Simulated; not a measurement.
## The stack of 2H-WSSe under blue phosphorene, upper layer turned by 180° between two gates

Aim: screening and gap of the neutral stack of 2H-WSSe under blue phosphorene, upper layer turned by 180° between oppositely charged gates.

Main program and level: unnamed code; plane-wave DFT, PBE-D3(BJ), built-in PAW.

## 1. Set-up

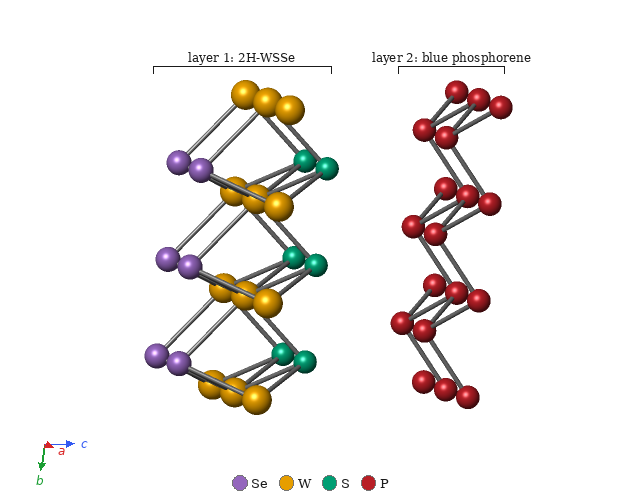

Start, viewed from the side, with the c axis across the page; selenium purple, tungsten orange, sulfur teal, phosphorus red. 2×3×1 cells are drawn. Bonds to atoms that aren't drawn are left out. Some periodic images of atoms are drawn too.

The cell holds 5 atoms: 1 Se, 1 W, 1 S and 2 P. Its edges and angles: a = 3.265 Å, b = 3.265 Å, c = 25.945 Å, α = 90.0°, β = 90.0°, γ = 120.0°. Regions: layer 1: 2H-WSSe, 3 atoms (1 Se, 1 W and 1 S); layer 2: blue phosphorene, 2 atoms (2 P). Vacuum lies along c.

## 2. Relaxation

The starting cell is a guess, so the in-plane lattice and the atoms are relaxed first, with the slab cut off from its images along the normal. The program lengthens the vector along the normal by itself, so c and the volume that it reports differ from the typed ones.

input.yaml reads:

```yaml
crystal:
  lattice:
    - [3.265, 0.0, 0.0]
    - [-1.6325, 2.8275729434, 0.0]
    - [0.0, 0.0, 25.9448128084]
  atoms:
    - { symbol: Se, position: [0.3333333333, 0.6666666667, 0.3468901497] }
    - { symbol: W, position: [0.0, 0.0, 0.4205356969] }
    - { symbol: S, position: [0.3333333333, 0.6666666667, 0.4858317114] }
    - { symbol: P, position: [0.6666666667, 0.3333333333, 0.6053160963] }
    - { symbol: P, position: [0.0, 0.0, 0.6531098503] }
  periodic: [true, true, false]
kpoints:
  mp_grid: { grid: [12, 12, 1] }
hamiltonian:
  xc: pbe
  dispersion: d3bj
scf:
  occupations: { method: fermi_dirac, width: 0.05 }
  convergence: { dr2_threshold: 1.0e-09 }
relax:
  f_tol: 0.004
  max_steps: 90
  cell: {}
output:
  write_potential: true
  write_density: true
  volumetric_format: npy
```

On the command line:

```
dft run input.yaml --threads 4 --pin off --max-ram 6144MiB --backend cpu --events-out ev --progress --plain --runs-dir out
```

The runs that follow: gated layer, displacement field 0; gated layer, displacement field 0.543 V/nm; gated layer, displacement field 1.09 V/nm; gated layer, displacement field 2.17 V/nm; gated layer, displacement field 4.34 V/nm; the series together; varying the input; A changed input. Settings of the main run: cutoff 420 eV, 54×54×1 k-mesh, Fermi-Dirac occupations, smearing width 0.02585 eV, 2 layers, stack of 2H-WSSe under blue phosphorene, upper layer turned by 180°, gates two, opposite, displacement field 0, distance from the layer to a gate 5 Å.

**Question.** What will these runs give for the gap with uncharged gates and gap at 4.34 V/nm?

The gap goes from 1.07 to 1.17 eV at 4.3 V/nm. The layers screen the field: the voltage is that of a vacuum gap 9.2 Å narrower than the real distance. The gates are charged sheets behind model barriers, not atoms. Gaps are the smaller of those on the path and on the mesh; band edges between these points would make them smaller still.

| Quantity | Value |
| --- | --- |
| gap with uncharged gates | 1.07 eV |
| electrostatic distance between the gates | 8.37 Å |
| geometric distance between the gates | 17.5 Å |
| gap at 4.34 V/nm | 1.17 eV |

Spin-orbit coupling is left out, which matters for the bands of elements this heavy.

Wall times in the study that this comes from, which may hold more runs than are used here (PBE-D3(BJ), P2WSeS, 5 atoms), all on 4 threads of Arm Neoverse V2, shared host:

| run | k-mesh | cutoff | runs | wall time |
| --- | --- | --- | --- | --- |
| cell relaxation | 12×12×1 | 420 eV | 1 | 48 s |
| SCF, bands and DOS | 54×54×1 | 420 eV | 3 | 2.3 to 2.9 min each |
| SCF and bands | 54×54×1 | 420 eV | 2 | 2.4 to 2.5 min each |
| SCF and bands (altered settings) | 54×54×1 | 760 eV | 1 | 11 min |
| SCF and bands (altered settings) | 54×54×1 | 420 eV | 1 | 2.7 min |

[Logs are printed without paths, hosts, clocks, repeated set-up lines and the standing remarks that a program may print on its own settings, such as how far it seeks lower states.]

[Hosts, paths, dates, database ids (printed as entryN), source tags and the programs' standing remarks are cut or masked in the printed files.]

[Maps of the electrostatic potential energy from the program leave out the sawtooth potential of an applied field or a dipole correction, so their vacuum need not be flat; planar profiles and work functions include it.]
